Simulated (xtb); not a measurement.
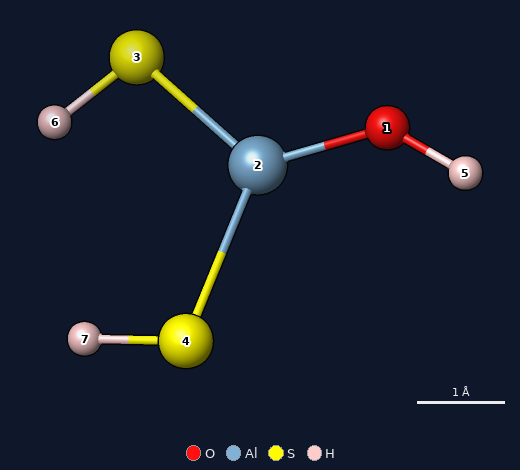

Figure 1. The input geometry (ball-and-stick view, seen at a tilt; atoms are numbered from 1 in the order of the input). Sticks mark near contacts.

Run report: AlH3S2O, calculation of the molecule and its ions

The run: calculation of the molecule and its ions of AlH3S2O. Method and program: GFN1-xTB (xtb 6.7.1).

Input file (start.xyz)
```
7

O     -1.89201400     0.21446200     0.46290400
Al    -0.29648300    -0.12692800     0.32986700
S      1.12201000    -0.10660400     1.89613800
S      0.54957600    -0.12002100    -1.90057300
H     -2.78910300     0.11158300    -0.17647100
H      2.09763200    -0.14780800     1.17025700
H      1.77871700    -0.30397900    -1.63672900
```

Launched with:
```bash
xtb start.xyz --vipea --uhf 0 -P 1 > run.log
```

What the program printed
```
* xtb version 6.7.1
   ID    Z sym.   atoms
    1    8 O      1
    2   13 Al     2
    3   16 S      3, 4
    4    1 H      5-7

           -------------------------------------------------
          |                Calculation Setup                |
           -------------------------------------------------

          program call               : xtb start.xyz --vipea --uhf 0 -P 1
          coordinate file            : start.xyz
          omp threads                :                     1

           -------------------------------------------------
          |                 G F N 1 - x T B                 |
           -------------------------------------------------

      * Hamiltonian:
        H0-scaling (s, p, d)           1.850000    2.250000    2.000000
        zeta-weighting                 0.000000
      * Dispersion:
        s8                             2.400000
        a1                             0.630000
        a2                             5.000000
        s9                             0.000000
      * Repulsion:
        kExp                           1.500000
        rExp                           1.000000
      * Coulomb:
        alpha                          2.000000
        third order                    atomic
        anisotropic                    false
      * Halogen bond correction:
        rad-scale                      1.300000
        damping                        0.440000

          ...................................................
          :                      SETUP                      :
          :.................................................:
          :  # basis functions                  40          :
          :  # atomic orbitals                  37          :
          :  # shells                           17          :
          :  # electrons                        24          :
          :  # halogen bonds                     0          :
          :  max. iterations                   250          :
          :  Hamiltonian                  GFN1-xTB          :
          :  restarted?                      false          :
          :  GBSA solvation                  false          :
          :  PC potential                    false          :
          :  electronic temp.          300.0000000     K    :
          :  accuracy                    1.0000000          :
          :  -> integral cutoff          0.2500000E+02      :
          :  -> integral neglect         0.1000000E-07      :
          :  -> SCF convergence          0.1000000E-05 Eh   :
          :  -> wf. convergence          0.2000000E-04 e    :
          :  Broyden damping             0.4000000          :
          :  net charge                          0          :
          :  unpaired electrons                  0          :
          ...................................................

 iter      E             dE          RMSdq      gap      omega  full diag
   1    -15.1875705 -0.151876E+02  0.494E+00    4.18       0.0  T
   2    -15.2032766 -0.157061E-01  0.311E+00    4.05       1.0  T
   3    -15.2016577  0.161889E-02  0.105E+00    4.20       1.0  T
   4    -15.2058008 -0.414305E-02  0.845E-02    4.07       1.0  T
   5    -15.2058201 -0.193453E-04  0.319E-02    4.10       1.2  T
   6    -15.2058238 -0.364859E-05  0.593E-03    4.10       6.4  T
   7    -15.2058239 -0.164219E-06  0.106E-03    4.10      35.6  T
   8    -15.2058239 -0.325775E-08  0.164E-04    4.10     229.8  T
   9    -15.2058239 -0.561862E-11  0.103E-04    4.10     365.4  T

   *** convergence criteria satisfied after 9 iterations ***

         #    Occupation            Energy/Eh            Energy/eV
      -------------------------------------------------------------
         1        2.0000           -0.8684927             -23.6329
       ...           ...                  ...                  ...
         6        2.0000           -0.5228941             -14.2287
         7        2.0000           -0.5064417             -13.7810
         8        2.0000           -0.5009489             -13.6315
         9        2.0000           -0.4764434             -12.9647
        10        2.0000           -0.4334339             -11.7943
        11        2.0000           -0.4123028             -11.2193
        12        2.0000           -0.4027037             -10.9581 (HOMO)
        13                         -0.2521136              -6.8604 (LUMO)
        14                         -0.1472049              -4.0056
        15                         -0.1398435              -3.8053
        16                         -0.1124585              -3.0602
        17                         -0.0851519              -2.3171
       ...                                ...                  ...
        37                          1.1423260              31.0843
      -------------------------------------------------------------
                  HL-Gap            0.1505901 Eh            4.0978 eV
             Fermi-level           -0.3274087 Eh           -8.9092 eV

 SCC (total)                   0 d,  0 h,  0 min,  0.015 sec
 SCC setup                      ...        0 min,  0.000 sec (  0.907%)
 Dispersion                     ...        0 min,  0.000 sec (  0.395%)
 classical contributions        ...        0 min,  0.000 sec (  0.168%)
 integral evaluation            ...        0 min,  0.004 sec ( 25.424%)
 iterations                     ...        0 min,  0.004 sec ( 29.410%)
 molecular gradient             ...        0 min,  0.006 sec ( 41.230%)
 printout                       ...        0 min,  0.000 sec (  2.326%)

         :::::::::::::::::::::::::::::::::::::::::::::::::::::
         ::                     SUMMARY                     ::
         :::::::::::::::::::::::::::::::::::::::::::::::::::::
         :: total energy             -15.130255091196 Eh    ::
         :: gradient norm              0.189941501069 Eh/a0 ::
         :: HOMO-LUMO gap              4.097765905920 eV    ::
         ::.................................................::
         :: SCC energy               -15.205823930789 Eh    ::
         :: -> electrostatic           0.061613225768 Eh    ::
         :: repulsion energy           0.078072444438 Eh    ::
         :: dispersion energy         -0.002503604845 Eh    ::
         :: halogen bond corr.         0.000000000000 Eh    ::
         :: add. restraining           0.000000000000 Eh    ::
         :: total charge               0.000000000000 e     ::
         :::::::::::::::::::::::::::::::::::::::::::::::::::::

           -------------------------------------------------
          |        vertical delta SCC IP calculation        |
           -------------------------------------------------

 iter      E             dE          RMSdq      gap      omega  full diag
   1    -14.5685334 -0.145685E+02  0.339E+00    4.10       0.0  T
   2    -14.3483118  0.220222E+00  0.531E+00    4.19       1.0  T
   3    -14.6457526 -0.297441E+00  0.155E+00    4.91       1.0  T
   4    -14.5712608  0.744918E-01  0.270E+00    4.83       1.0  T
   5    -14.5905179 -0.192571E-01  0.253E+00    4.38       1.0  T
   6    -14.6589492 -0.684313E-01  0.961E-01    4.86       1.0  T
   7    -14.6707107 -0.117615E-01  0.158E-01    4.91       1.0  T
   8    -14.6662617  0.444905E-02  0.577E-01    4.91       1.0  T
   9    -14.6642027  0.205897E-02  0.707E-01    4.87       1.0  T
  10    -14.6702131 -0.601037E-02  0.232E-01    4.89       1.0  T
  11    -14.6704654 -0.252352E-03  0.186E-01    4.89       1.0  T
  12    -14.6709092 -0.443752E-03  0.394E-02    4.90       1.0  T
  13    -14.6709305 -0.213174E-04  0.449E-03    4.90       8.4  T
  14    -14.6709307 -0.197911E-06  0.210E-03    4.90      18.0  T
  15    -14.6709307 -0.396924E-07  0.116E-03    4.90      32.7  T
  16    -14.6709307  0.351727E-08  0.126E-03    4.90      30.0  T
  17    -14.6709307 -0.217259E-07  0.207E-05    4.90    1823.2  T
  18    -14.6709307 -0.247802E-11  0.146E-05    4.90    2591.0  T
     SCC iter.                  ...        0 min,  0.007 sec
     gradient                   ...        0 min,  0.025 sec
------------------------------------------------------------------------
empirical IP shift (eV):    4.8455
delta SCC IP (eV):    9.7097
------------------------------------------------------------------------
           -------------------------------------------------
          |        vertical delta SCC EA calculation        |
           -------------------------------------------------

 iter      E             dE          RMSdq      gap      omega  full diag
   1    -15.3192933 -0.153193E+02  0.379E+00    2.83       0.0  T
   2    -15.3456275 -0.263342E-01  0.180E+00    2.65       1.0  T
   3    -15.3473534 -0.172589E-02  0.806E-01    2.29       1.0  T
   4    -15.3474335 -0.800636E-04  0.207E-01    2.26       1.0  T
   5    -15.3474920 -0.585579E-04  0.340E-02    2.33       1.1  T
   6    -15.3474962 -0.412894E-05  0.888E-03    2.34       4.3  T
   7    -15.3474963 -0.794634E-07  0.653E-03    2.33       5.8  T
   8    -15.3474963 -0.459352E-07  0.450E-03    2.33       8.4  T
   9    -15.3474963 -0.441130E-07  0.485E-05    2.34     779.4  T
  10    -15.3474963 -0.330935E-11  0.361E-05    2.34    1046.0  T
     SCC iter.                  ...        0 min,  0.003 sec
     gradient                   ...        0 min,  0.006 sec
------------------------------------------------------------------------
empirical EA shift (eV):    4.8455
delta SCC EA (eV):   -0.9904
------------------------------------------------------------------------
           -------------------------------------------------
          |                Property Printout                |
           -------------------------------------------------

    * Orbital Energies and Occupations

         #    Occupation            Energy/Eh            Energy/eV
      -------------------------------------------------------------
         1        2.0000           -0.6383960             -17.3716
         2        2.0000           -0.6105457             -16.6138
         3        2.0000           -0.5271962             -14.3457
         4        2.0000           -0.3763502             -10.2410
         5        2.0000           -0.3229075              -8.7868
         6        2.0000           -0.3107528              -8.4560
         7        2.0000           -0.2935809              -7.9887
         8        2.0000           -0.2879616              -7.8358
         9        2.0000           -0.2580727              -7.0225
        10        2.0000           -0.2119104              -5.7664
        11        2.0000           -0.1953003              -5.3144
        12        2.0000           -0.1872727              -5.0959
        13        1.0000           -0.0349775              -0.9518 (HOMO)
        14                          0.0508444               1.3835 (LUMO)
        15                          0.0613991               1.6708
        16                          0.0969913               2.6393
        17                          0.1332338               3.6255
        18                          0.1488262               4.0498
        19                          0.1664802               4.5302
        20                          0.1963816               5.3438
        21                          0.1974444               5.3727
        22                          0.2027876               5.5181
        23                          0.2137084               5.8153
        24                          0.2235702               6.0837
       ...                                ...                  ...
        37                          1.3624418              37.0739
      -------------------------------------------------------------
                  HL-Gap            0.0858220 Eh            2.3353 eV
             Fermi-level           -0.0515958 Eh           -1.4040 eV

  Mulliken/CM5 charges         n(s)   n(p)   n(d)
     1O    -0.60612 -0.73713   1.672  4.934  0.000
     2Al   -0.00636 -0.04596   1.405  0.978  0.624
     3S    -0.37079 -0.43488   1.835  4.529  0.006
     4S    -0.44748 -0.51277   1.857  4.592 -0.001
     5H     0.23957  0.36276   0.760  0.000  0.000
     6H     0.10935  0.20528   0.891  0.000  0.000
     7H     0.08182  0.16270   0.918  0.000  0.000

Wiberg/Mayer (AO) data.
largest (>0.10) Wiberg bond orders for each atom

 ---------------------------------------------------------------------------
     #   Z sym  total        # sym  WBO       # sym  WBO       # sym  WBO
 ---------------------------------------------------------------------------
     1   8 O    2.047 --     2 Al   1.100     5 H    0.889
     2  13 Al   3.286 --     3 S    1.102     1 O    1.100     4 S    0.933
     3  16 S    2.179 --     2 Al   1.102     6 H    0.957
     4  16 S    2.020 --     7 H    0.964     2 Al   0.933
     5   1 H    0.972 --     1 O    0.889
     6   1 H    1.031 --     3 S    0.957
     7   1 H    1.015 --     4 S    0.964
 ---------------------------------------------------------------------------

Topologies differ in total number of bonds
Writing topology from bond orders to xtbtopo.mol

 dipole moment from electron density (au)
     X       Y       Z
   0.0155  -0.0237  -0.3168  total (Debye):    0.809

           -------------------------------------------------
          | TOTAL ENERGY              -15.271927502670 Eh   |
          | GRADIENT NORM               0.235480398352 Eh/α |
          | HOMO-LUMO GAP               2.335334273885 eV   |
           -------------------------------------------------

------------------------------------------------------------------------
------------------------------------------------------------------------
 total:
 *  cpu-time:     0 d,  0 h,  0 min,  0.056 sec
 * ratio c/w:     0.743 speedup
 SCF:
 *  cpu-time:     0 d,  0 h,  0 min,  0.045 sec
 * ratio c/w:     0.700 speedup
```

Results in brief

| quantity | value |
| --- | --- |
| outcome | converged |
| electrons treated | 24 |
| total energy | −15.130255 hartree |
| dispersion energy | −0.002504 hartree |
| basis functions | 40 |
| hardware | 1 thread of Intel Xeon (Sapphire Rapids), 192 GiB of memory available, shared host |
| peak memory | 0.076 GiB |
